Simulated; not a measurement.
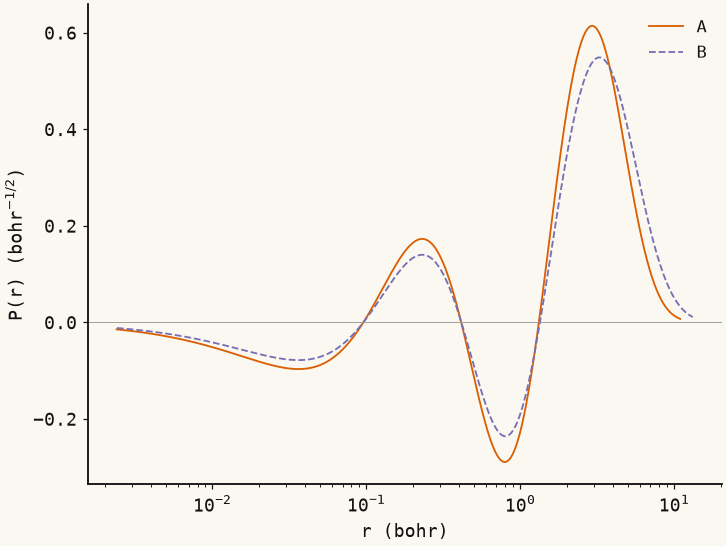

Two charge states of scandium were computed: Sc in [Ar] 3d2 4s1 (open shells shared over both j by 2j + 1); Sc⁺ in [Ar] 3d1 4s1 (open shells shared over both j by 2j + 1). Level of theory: Dirac Kohn-Sham, PBEsol, spin-unpolarised, spherical densities, finite nucleus. Computed with the in-house radial solver.

The plot shows P(r) = r R(r) of the 4s orbital in both runs (large components where relativistic).

Which curve belongs to which run?

A is Sc⁺ in [Ar] 3d1 4s1 (open shells shared over both j by 2j + 1) (⟨r⟩ = 3.36 bohr, eigenvalue −9.72 eV); B is Sc in [Ar] 3d2 4s1 (open shells shared over both j by 2j + 1) (⟨r⟩ = 3.95 bohr, eigenvalue −3.56 eV). Fewer electrons screen less, so the orbital shrinks.

Time and hardware: two timed runs behind this took 0.1 s of wall time each, on one thread (processor not recorded).
